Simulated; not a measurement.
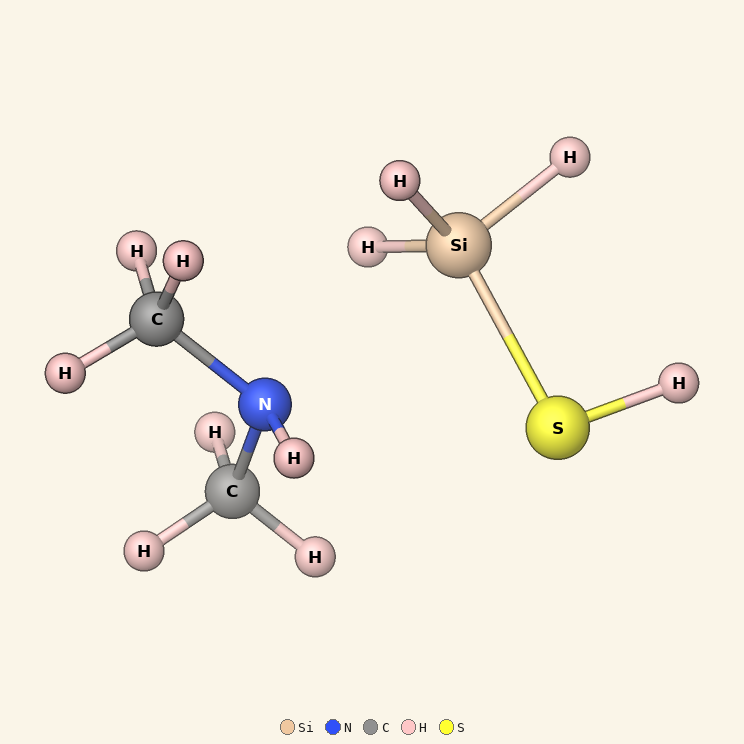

Depth is shown by fading: the farther an atom, the more it takes the colour of the background. The geometry was computed by an optimisation with PBE0-D4/def2-TZVP.

Q: Which symmetry elements does this geometry have?

A: It has no symmetry element but the identity, so the point group is C1. The group has 1 operation. The geometry is chiral, and symmetry allows a dipole moment.

Timing: the PBE0-D4/def2-TZVP run behind this (16 atoms in its input) needed 3.8 min on 8 threads of Intel Xeon at 2.5 GHz. The host was shared, and the program was a development build.
